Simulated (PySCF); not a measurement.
# C3H8AsGaO: what the fields show

```yaml
atoms:
  - { symbol: C, position_ang: [-1.5130, 0.2812, -1.0743] }
  - { symbol: C, position_ang: [-1.1845, 0.2544, 0.2175] }
  - { symbol: C, position_ang: [-1.6567, -0.7639, 1.1499] }
  - { symbol: O, position_ang: [-2.7854, -1.1228, 1.3512] }
  - { symbol: Ga, position_ang: [0.2440, 1.5009, 0.9395] }
  - { symbol: As, position_ang: [2.1319, -0.5205, 0.5772] }
  - { symbol: H, position_ang: [-1.1322, 1.0675, -1.7194] }
  - { symbol: H, position_ang: [-2.1506, -0.4619, -1.5354] }
  - { symbol: H, position_ang: [-0.8038, -1.1812, 1.7675] }
  - { symbol: H, position_ang: [0.4520, 1.7586, 2.4705] }
  - { symbol: H, position_ang: [0.8822, 2.4920, -0.0999] }
  - { symbol: H, position_ang: [2.2979, -0.3839, -0.8962] }
  - { symbol: H, position_ang: [1.6691, -1.9282, 0.4034] }
  - { symbol: H, position_ang: [3.5482, -0.9925, 0.7064] }
```

Geometry: GFN2-xTB.

Level of theory: PySCF, PBE0/def2-SVPD, SCF density, gas phase.

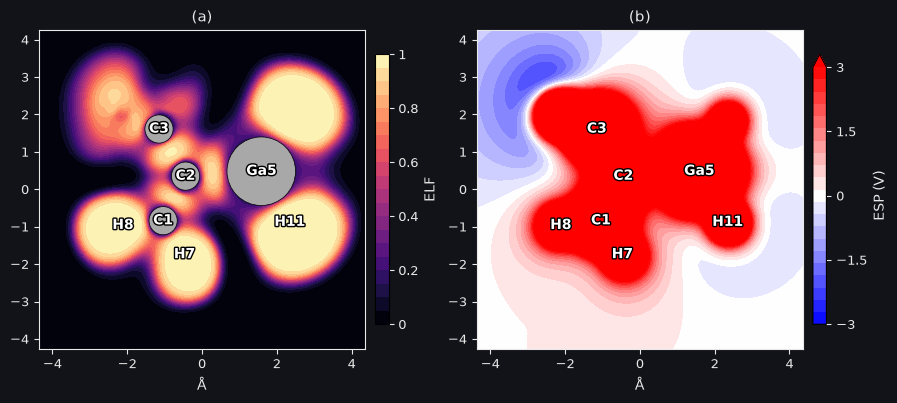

Figure 1. (a) ELF; (b) molecular electrostatic potential on the plane of atoms C1, C2 and Ga5. Grey discs cover the atomic cores in the ELF map.

Q: Read the bonding off the picture.

A:
- Atoms in the plane: C, Ga and H.
- C–C (1.33 Å): the ELF peaks at about 0.95 between the atoms: a short, multiple covalent bond.
- C–Ga (2.03 Å): the ELF peaks at about 0.95 in the valence shell of C, 0.7 Å from its nucleus, and is about 0.60 at the midpoint.
- C–H (1.08 Å): the ELF climbs to about 1 towards the hydrogen, as it does in any bond to H; an ordinary covalent bond to hydrogen.
- C–C (1.46 Å): the ELF peaks at about 0.95 between the atoms, as expected for a covalent bond.
- The ELF also peaks beside O4, away from the bonds: lone-pair regions.
- In this plane, outside the dense part of the molecule, the potential is most negative (−2.1 V) near O4, which lies off the plane.

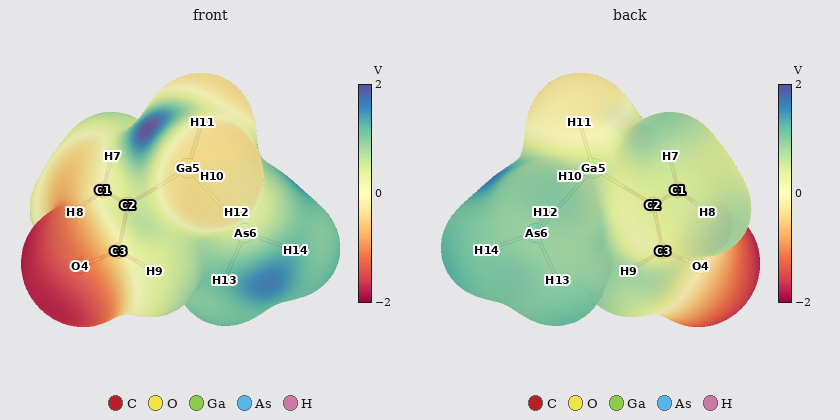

Figure 2. The electrostatic potential painted on the density surface at 0.002 e/bohr³, seen from the front and from behind; red is negative and blue positive.

Q: Which sites attract a positive test charge, and which a negative one?

A: A positive charge is drawn to the negative regions and a negative charge to the positive ones. The most negative region (about −1.8 V) lies over O4, the most positive (about +1.8 V) over Ga5 and As6. O4 is a likely acceptor of a hydrogen bond.

Q: How polar is the molecule by this calculation?

A: Its dipole moment is 4.71 D.

The TDDFT PBE0/def2-SVPD run behind this (14 atoms in its input) took 98 s of wall time on one thread of Intel Xeon at 2.7 GHz, with a peak memory of 0.88 GiB. The host was shared with other jobs, which can slow a run.
